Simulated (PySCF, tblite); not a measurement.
# C8H9N2P: geometry, infrared bands and NMR shifts

What infrared bands and NMR shifts should C8H9N2P (`Cn1cpc(C2CC2)c1C#N`) show?

Programs: tblite 0.8.0 and PySCF 2.14.0, with density-fitted response routines of our own. Each step states its level of theory. These are calculated values for one molecule in the gas phase, unless marked as measured. Atoms are numbered from 0 throughout.

### Step 1. Starting geometry

20 atoms, charge 0, multiplicity 1; geometry from: force field or distance geometry start.

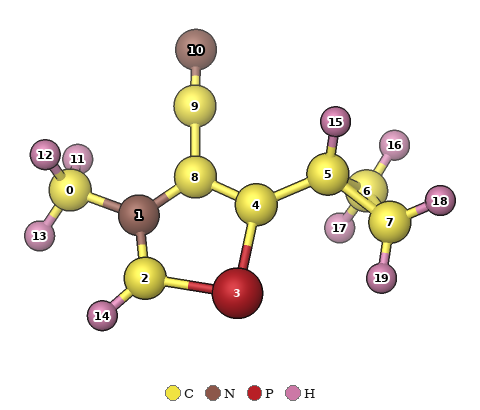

As it starts; carbon yellow, nitrogen brown, phosphorus red, hydrogen pink, atoms numbered.

### Step 2. Geometry optimisation with GFN2-xTB

Job settings and geometry (Å):

```
{"job": {"kind": "relax", "xc": "GFN2-xTB", "basis": "xTB"}, "charge": 0, "multiplicity": 1}
C     -3.161500     0.073300     0.020000
N     -1.798700    -0.442100    -0.208300
C     -1.602500    -1.495600    -0.999400
P      0.205400    -1.871700    -1.064400
C      0.473600    -0.470500     0.108700
C      1.829800    -0.073800     0.601400
C      2.479000     0.965600    -0.330500
C      3.041200    -0.427700    -0.224100
C     -0.740300     0.083500     0.372700
C     -0.829400     1.242400     1.283100
N     -0.871700     2.168300     2.006500
H     -3.104900     1.194100     0.069800
H     -3.600900    -0.259600     0.972200
H     -3.747000    -0.141400    -0.890000
H     -2.395700    -2.034100    -1.546800
H      1.987000     0.030700     1.703400
H      2.958700     1.801500     0.219400
H      1.931300     1.147200    -1.266700
H      4.024500    -0.445600     0.293800
H      2.916800    -1.033900    -1.123600
```

Launch:

```
OMP_NUM_THREADS=1 python probes_run.py task.json out
```

One launch serves the whole session: the jobs run in the order shown.

Standard output:

```text
step      E/eV     max force
  0    -816.03779    4.276
  1    -816.46930    6.529
  2    -816.37216    7.293
  3    -816.74392    1.637
  4    -816.80571    0.787
  5    -816.86152    1.074
  6    -816.88336    0.410
  7    -816.89414    0.265
  8    -816.90427    0.474
  9    -816.90975    0.317
 10    -816.91337    0.123
 11    -816.91567    0.132
 12    -816.91723    0.159
 13    -816.91830    0.097
 14    -816.91929    0.084
 15    -816.92034    0.113
 16    -816.92138    0.124
 17    -816.92223    0.068
 18    -816.92292    0.077
 19    -816.92363    0.085
 20    -816.92452    0.111
 21    -816.92564    0.095
 22    -816.92690    0.081
 23    -816.92807    0.087
 24    -816.92905    0.107
 25    -816.92999    0.087
 26    -816.93097    0.069
 27    -816.93191    0.066
 28    -816.93273    0.075
 29    -816.93347    0.072
 30    -816.93433    0.076
 31    -816.93548    0.092
 32    -816.93678    0.081
 33    -816.93789    0.088
 34    -816.93878    0.093
 35    -816.93968    0.086
 36    -816.94077    0.080
 37    -816.94203    0.072
 38    -816.94314    0.073
 39    -816.94395    0.072
 40    -816.94460    0.056
 41    -816.94524    0.059
 42    -816.94597    0.065
 43    -816.94679    0.073
 44    -816.94768    0.068
 45    -816.94865    0.092
 46    -816.94964    0.096
 47    -816.95073    0.078
 48    -816.95191    0.099
 49    -816.95318    0.109
 50    -816.95458    0.083
 51    -816.95602    0.084
 52    -816.95741    0.091
 53    -816.95891    0.106
 54    -816.96036    0.114
 55    -816.96201    0.110
 56    -816.96376    0.090
 57    -816.96599    0.125
 58    -816.96811    0.157
 59    -816.97029    0.130
 60    -816.97194    0.076
 61    -816.97334    0.092
 62    -816.97454    0.120
 63    -816.97572    0.154
 64    -816.97719    0.098
 65    -816.97924    0.087
 66    -816.98055    0.103
 67    -816.98297    0.121
 68    -816.98506    0.109
 69    -816.98713    0.096
 70    -816.98906    0.102
 71    -816.99077    0.114
 72    -816.99248    0.154
 73    -816.99450    0.121
 74    -816.99796    0.117
 75    -817.00037    0.116
 76    -817.00400    0.198
 77    -817.00695    0.097
 78    -817.00932    0.237
 79    -817.01145    0.125
 80    -817.01321    0.138
 81    -817.01507    0.083
 82    -817.01697    0.081
 83    -817.01823    0.101
 84    -817.01926    0.082
 85    -817.02010    0.060
 86    -817.02074    0.069
 87    -817.02115    0.071
 88    -817.02176    0.052
 89    -817.02213    0.061
 90    -817.02244    0.049
 91    -817.02283    0.050
 92    -817.02336    0.057
 93    -817.02386    0.046
 94    -817.02433    0.053
 95    -817.02482    0.058
 96    -817.02535    0.050
 97    -817.02582    0.049
 98    -817.02616    0.042
 99    -817.02642    0.035
100    -817.02667    0.038
101    -817.02694    0.040
102    -817.02719    0.074
103    -817.02739    0.044
104    -817.02750    0.033
105    -817.02757    0.018
106    -817.02760    0.016
107    -817.02762    0.021
108    -817.02765    0.015
109    -817.02767    0.009
```

Along the way: (not every step is listed) (the energy doesn't fall at every step)

```
step  energy from step 0 (eV)  largest force (eV/Å)
   0                   0.0000                4.2760
   1                  -0.4315                6.5294
   2                  -0.3344                7.2931
   3                  -0.7061                1.6372
   4                  -0.7679                0.7874
   5                  -0.8237                1.0737
   6                  -0.8456                0.4097
   7                  -0.8564                0.2652
   8                  -0.8665                0.4744
  17                  -0.8844                0.0679
  26                  -0.8932                0.0694
  35                  -0.9019                0.0863
  44                  -0.9099                0.0678
  53                  -0.9211                0.1057
  62                  -0.9368                0.1200
  71                  -0.9530                0.1136
  80                  -0.9754                0.1376
  89                  -0.9843                0.0612
  98                  -0.9884                0.0424
 104                  -0.9897                0.0335
 105                  -0.9898                0.0183
 106                  -0.9898                0.0159
 107                  -0.9898                0.0208
 108                  -0.9899                0.0145
 109                  -0.9899                0.0088
```

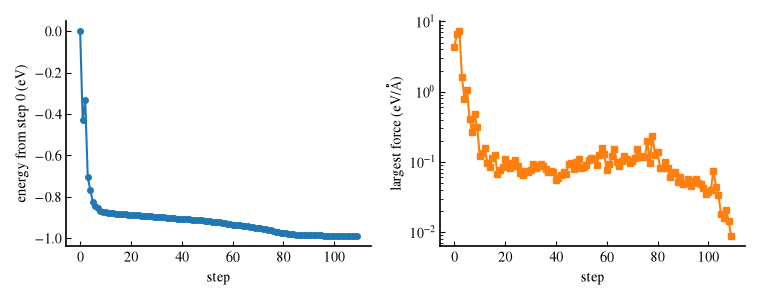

Energy and largest force along the relaxation.

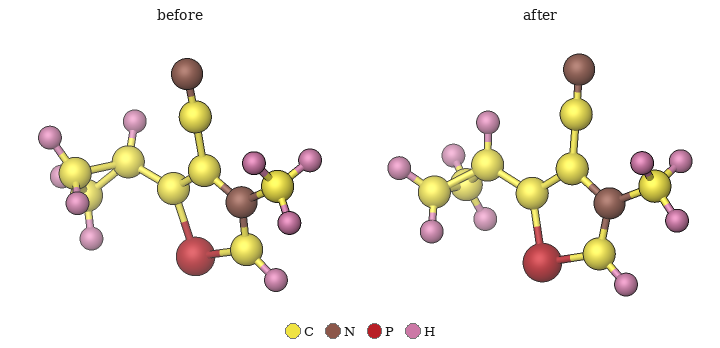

The geometry before (left) and after (right).

Close pairs (by a distance rule), those that changed most:

```csv
bond,before (Å),after (Å),change (Å)
C2–P3,1.848,1.724,-0.124
P3–C4,1.847,1.766,-0.081
C8–C9,1.476,1.398,-0.078
N1–C8,1.317,1.368,+0.052
C0–N1,1.475,1.438,-0.036
C5–H15,1.118,1.084,-0.034
C5–C6,1.540,1.506,-0.033
C7–H18,1.111,1.079,-0.032
```

The end geometry stands in the next job.

### Step 3. Infrared spectrum with GFN2-xTB

Job settings and geometry (Å):

```
{"job": {"kind": "ir", "xc": "GFN2-xTB", "basis": "xTB"}, "charge": 0, "multiplicity": 1}
C     -3.205221    -0.148915     0.209423
N     -1.851235    -0.325700    -0.242745
C     -1.487806    -1.050538    -1.312966
P      0.209649    -1.102201    -1.607257
C      0.436607    -0.078078    -0.186207
C      1.731798     0.391512     0.316279
C      2.832962     0.685725    -0.668780
C      2.927797    -0.518164     0.203330
C     -0.780096     0.228320     0.403862
C     -0.960048     1.019963     1.542186
N     -1.099771     1.674137     2.476915
H     -3.438888     0.914149     0.299133
H     -3.344966    -0.612608     1.189305
H     -3.888456    -0.608173    -0.502428
H     -2.249404    -1.535681    -1.898890
H      1.665784     1.022487     1.195756
H      3.483047     1.523816    -0.469552
H      2.605920     0.537218    -1.714897
H      3.642376    -0.519704     1.011929
H      2.764802    -1.486887    -0.247430
```

Standard output:

```text
mode    cm-1     km/mol
  1      30.8      0.39
  2      46.9      0.67
  3      89.0      7.37
  4     107.5      6.60
  5     157.0      2.35
  6     165.3      1.09
  7     202.2      0.01
  8     293.1      0.83
  9     328.3      1.40
 10     372.5      2.33
 11     447.8      8.16
 12     469.7      1.38
 13     503.8      1.35
 14     517.4      2.57
 15     594.2      1.49
 16     597.8      0.30
 17     626.7      2.39
 18     729.1      5.77
 19     800.2      0.01
 20     865.1      1.35
 21     871.6      2.48
 22     923.4      1.33
 23     947.4      1.07
 24     960.2      1.25
 25    1025.8     30.90
 26    1065.7      1.68
 27    1067.9      2.76
 28    1068.1      7.61
 29    1090.4      0.21
 30    1099.2      0.22
 31    1115.8      0.97
 32    1152.0      0.17
 33    1214.9      2.07
 34    1253.0      2.81
 35    1254.6     19.00
 36    1359.8      6.81
 37    1401.4     38.12
 38    1422.7     37.16
 39    1424.2      0.58
 40    1434.6     45.61
 41    1455.8      9.82
 42    1470.5      9.67
 43    1478.1      0.75
 44    1499.1     33.72
 45    2353.1    390.99
 46    2974.5     13.62
 47    2996.3     17.32
 48    3035.7     17.11
 49    3039.7     11.38
 50    3072.7     12.32
 51    3074.9     12.81
 52    3091.5     14.49
 53    3106.9     66.03
 54    3111.9      8.74
```

The strongest bands and the atoms that carry them (share of the mass-weighted mode):

```csv
cm⁻¹,km/mol,atoms
1026,30.9,"C5 21 %, C7 14 %, C6 14 %, H17 13 %"
1255,19.0,"C4 33 %, H15 17 %"
1401,38.1,"N1 21 %, C0 20 %, H13 14 %, H11 12 %"
1423,37.2,"C8 32 %, N1 28 %, H13 12 %"
1435,45.6,"N1 38 %, C2 22 %, H11 14 %, H12 12 %"
1499,33.7,"C4 38 %, C8 31 %, C5 14 %"
2353,391.0,"C9 61 %, N10 38 %"
3107,66.0,"H18 37 %, H16 33 %"
```

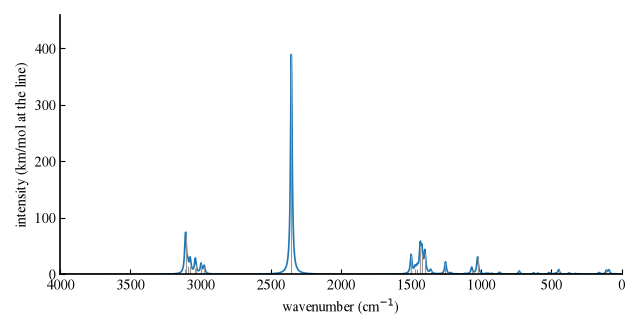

The infrared spectrum from these modes, unscaled. Lines are broadened to a width of 14 cm⁻¹ (Lorentzian).

### Step 4. NMR shieldings: PBE0/pcSseg-1

The job, as its differences from that of step 3:

```diff
@@ -1,2 +1,2 @@
-{"job": {"kind": "ir", "xc": "GFN2-xTB", "basis": "xTB"}, "charge": 0, "multiplicity": 1}
+{"job": {"kind": "nmr", "xc": "PBE0", "basis": "pcSseg-1"}, "charge": 0, "multiplicity": 1}
 C     -3.205221    -0.148915     0.209423
```

With the program's defaults for keys left out, this is: GIAO PBE0/pcSseg-1 NMR shielding, non-relativistic, gas phase.

Standard output:

```text
coarse grid: 18016 points
cycle   1  E = -760.2485680612  dE =  2.112e+00  |g| = 5.383e-01  |ddm| = 4.509e+00
cycle   2  E = -760.0461739834  dE =  2.024e-01  |g| = 1.104e+00  |ddm| = 1.667e+00
cycle   3  E = -760.3188462036  dE = -2.727e-01  |g| = 1.434e-01  |ddm| = 1.123e+00
cycle   4  E = -760.3227973668  dE = -3.951e-03  |g| = 7.041e-02  |ddm| = 1.989e-01
cycle   5  E = -760.3238002350  dE = -1.003e-03  |g| = 2.881e-02  |ddm| = 9.431e-02
cycle   6  E = -760.3239915203  dE = -1.913e-04  |g| = 7.420e-03  |ddm| = 3.367e-02
cycle   7  E = -760.3240059779  dE = -1.446e-05  |g| = 2.259e-03  |ddm| = 1.083e-02
cycle   8  E = -760.3240070947  dE = -1.117e-06  |g| = 6.939e-04  |ddm| = 2.506e-03
final grid: 171928 points
cycle   9  E = -760.3877032939  dE = -4.949e-05  |g| = 9.403e-03  |ddm| = 5.378e-02
cycle  10  E = -760.3876810539  dE =  2.224e-05  |g| = 1.293e-02  |ddm| = 2.479e-02
cycle  11  E = -760.3877259450  dE = -4.489e-05  |g| = 2.394e-03  |ddm| = 1.716e-02
cycle  12  E = -760.3877272278  dE = -1.283e-06  |g| = 6.335e-04  |ddm| = 2.803e-03
cycle  13  E = -760.3877273027  dE = -7.486e-08  |g| = 2.746e-04  |ddm| = 7.065e-04
cycle  14  E = -760.3877273174  dE = -1.473e-08  |g| = 7.992e-05  |ddm| = 2.491e-04
cycle  15  E = -760.3877273186  dE = -1.192e-09  |g| = 3.556e-05  |ddm| = 1.047e-04
cycle  16  E = -760.3877273189  dE = -3.135e-10  |g| = 9.190e-06  |ddm| = 4.364e-05
converged SCF energy = -760.3877273189

GIAO shielding tensors (ppm)
atom      isotropic    diamagn.    paramagn.     s11        s22        s33       span
  0 C      146.463     241.886     -95.424    123.360    129.513    186.516     63.156
  1 N       69.812     336.772    -266.961    -21.591     65.494    165.532    187.124
  2 C       23.385     261.008    -237.624    -98.309     47.541    120.922    219.231
  3 P      215.098     969.877    -754.780     56.848    128.563    459.881    403.033
  4 C        1.819     265.502    -263.683    -97.464    -33.841    136.764    234.228
  5 C      170.143     240.475     -70.332    129.621    161.254    219.553     89.931
  6 C      166.698     255.349     -88.651    124.261    172.401    203.432     79.171
  7 C      166.221     255.231     -89.010    122.912    172.350    203.400     80.488
  8 C       71.516     256.220    -184.704     -1.293     97.326    118.515    119.808
  9 C       68.912     261.044    -192.131    -45.755    -36.013    288.505    334.260
 10 N      -63.877     343.650    -407.528   -246.433   -143.349    198.150    444.583
 11 H       27.531      27.248       0.283     22.444     26.565     33.584     11.140
 12 H       27.634      27.191       0.443     22.903     25.926     34.073     11.170
 13 H       28.035      26.987       1.048     22.784     27.460     33.862     11.078
 14 H       23.916      32.383      -8.468     21.304     23.527     26.916      5.612
 15 H       29.344      32.436      -3.092     20.913     29.216     37.904     16.991
 16 H       30.315      30.359      -0.044     24.350     26.158     40.436     16.086
 17 H       30.922      31.856      -0.934     24.666     30.113     37.987     13.321
 18 H       30.321      30.390      -0.069     24.370     26.158     40.435     16.065
 19 H       30.960      31.844      -0.884     24.756     30.158     37.966     13.210
```

Run time: 89 s. Hardware: 1 thread of Arm Neoverse N1, shared host; peak memory 1 GiB.

The references, computed at this level on geometries of the same kind, shield at (ppm): ¹H TMS 31.72, ¹³C TMS 186.9, ¹⁵N NH3 267.7, ³¹P H3PO4 318.4. Their shielding less the atom's gives the shift. The references are single molecules in the gas phase, so shifts against H2O, NH3 or PH3 are not on the usual liquid scales. Atoms listed in one row are averaged.

| atoms | environment | σ (ppm) | δ (ppm) | δ scaled to CDCl3 |
| --- | --- | --- | --- | --- |
| C4 | substituted aromatic carbon | 1.8 | 185.1 | 178.7 |
| C2 | aromatic CH next to a ring nitrogen | 23.4 | 163.5 | 157.7 |
| C9 | nitrile carbon | 68.9 | 118.0 | 113.3 |
| C8 | substituted aromatic carbon next to a ring nitrogen | 71.5 | 115.4 | 110.7 |
| C0 | methyl carbon bonded to N | 146.5 | 40.5 | 37.6 |
| C6, C7 | three-membered-ring carbon | 166.5 | 20.5 | 18.1 |
| C5 | three-membered-ring carbon | 170.1 | 16.8 | 14.5 |
| H14 | hydrogen on an aromatic CH next to a ring nitrogen | 23.92 | 7.80 | 7.46 |
| H11, H12, H13 | hydrogen on a methyl carbon bonded to N | 27.73 | 3.98 | 3.86 |
| H15 | hydrogen on a three-membered-ring carbon | 29.34 | 2.37 | 2.34 |
| H16, H18 | hydrogen on a three-membered-ring carbon | 30.32 | 1.40 | 1.42 |
| H17, H19 | hydrogen on a three-membered-ring carbon | 30.94 | 0.78 | 0.84 |
| N10 | nitrile nitrogen | -63.9 | 331.6 | – |
| N1 | pyrrole-type ring nitrogen | 69.8 | 197.9 | – |
| P3 | phosphorus bonded to 2 C, in a 5-membered ring | 215.1 | 103.3 | – |

The scaled column applies a straight-line fit of computed shieldings to shifts measured in CDCl3 (root-mean-square error 0.16 ppm for H, 1.9 ppm for C).

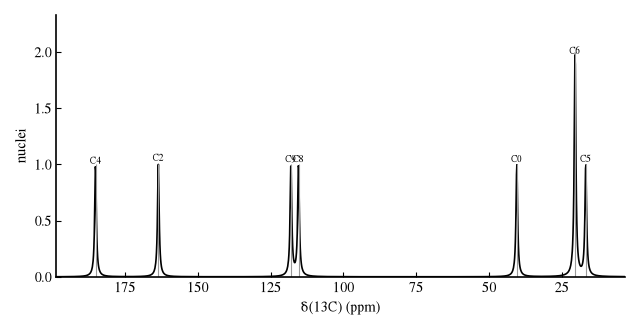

¹³C lines at the computed shifts, without couplings. Lines are broadened to a width of 0.67 ppm (Lorentzian).

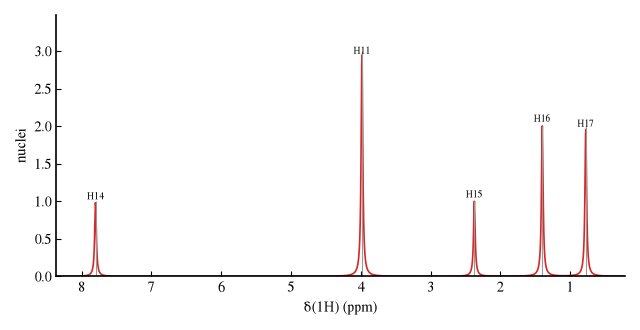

¹H lines at the computed shifts, without couplings. Lines are broadened to a width of 0.03 ppm (Lorentzian).

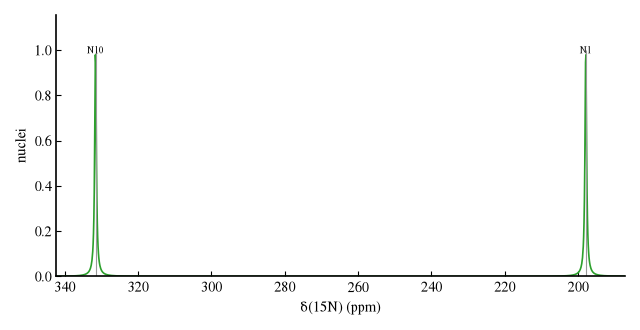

¹⁵N lines at the computed shifts, without couplings. Lines are broadened to a width of 0.53 ppm (Lorentzian).

The run also stored atomic charges by several schemes (e):

```
 atoms  Mulliken    IAO  Hirshfeld  ESP fit
    C0     -0.04  -0.32      -0.05    -0.47
    N1     -0.67  -0.03       0.01     0.24
    C2     -0.12  -0.30      -0.07    -0.28
    P3      0.37   0.24       0.03    -0.10
    C4     -0.47  -0.19      -0.06    -0.03
    C5     -0.24  -0.14      -0.05    -0.11
C6, C7     -0.17  -0.28      -0.09    -0.28
    C8      0.44  -0.02       0.02    -0.13
    C9      0.08   0.12       0.07     0.36
   N10     -0.24  -0.25      -0.22    -0.46
```

Hirshfeld charges:

C0 -0.05; N1 0.01; C2 -0.07; P3 0.03; C4 -0.06; C5 -0.05; C6 -0.09; C7 -0.09; C8 0.02; C9 0.07; N10 -0.22; H11 0.06; H12 0.06; H13 0.07; H14 0.06; H15 0.05; H16 0.05; H17 0.04; H18 0.05; H19 0.04

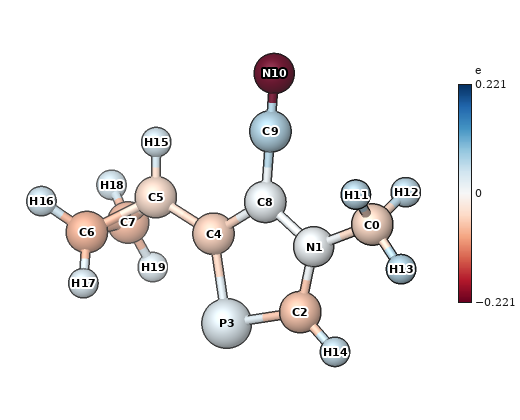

Hirshfeld charges, as colours on the atoms.

Mayer bond orders: C0–N1 0.92, N1–C2 1.28, C2–P3 1.38, P3–C4 1.25, C4–C5 1.06, C5–C6 0.93, C6–C7 0.97, C4–C8 1.36, C8–C9 1.04, C9–N10 2.97, C8–N1 0.95, C7–C5 0.93.

Ring of atoms N1, C2, P3, C4, C8: NICS(0) -12.4, NICS(1) -10.7, NICS(1)zz -23.9 ppm.

Ring of atoms C5, C6, C7: NICS(0) -42.1, NICS(1) -7.3, NICS(1)zz -23.9 ppm.

In rings of three or four atoms NICS is ruled by the nearby σ bonds, so it says little on aromaticity.

### Step 5. Outcome

```
                                 quantity                                             value
strongest single infrared mode (GFN2-xTB)                             2353 cm⁻¹, 391 km/mol
             zero-point energy (GFN2-xTB)                                     95.6 kcal/mol
   ¹³C shifts against TMS (PBE0/pcSseg-1)  185.1, 163.5, 118.0, 115.4, 40.5, 20.5, 16.8 ppm
    ¹H shifts against TMS (PBE0/pcSseg-1)                  7.80, 3.98, 2.37, 1.40, 0.78 ppm
   ¹⁵N shifts against NH3 (PBE0/pcSseg-1)                                  331.6, 197.9 ppm
 ³¹P shifts against H3PO4 (PBE0/pcSseg-1)                                         103.3 ppm
```

**Reading.** The optimisation took 109 steps and gained 0.990 eV; among the bonded pairs, C2–P3 changed most, from 1.848 to 1.724 Å. No mode is imaginary among the 54: a minimum at this level. The strongest single mode, at 2353 cm⁻¹, moves mainly C9 and N10. Unscaled tight-binding wavenumbers are off by several per cent, some by more. Its intensities can rank the bands wrongly. The most deshielded hydrogen is H14 (hydrogen on an aromatic CH next to a ring nitrogen), at 7.80 ppm: aromatic region. At PBE0/pcSseg-1: Shielding is most anisotropic at N10 (span 445 ppm, paramagnetic term -408 ppm). NICS(1)zz of -24 ppm above the planar ring from N1 marks a diatropic (aromatic) ring current.
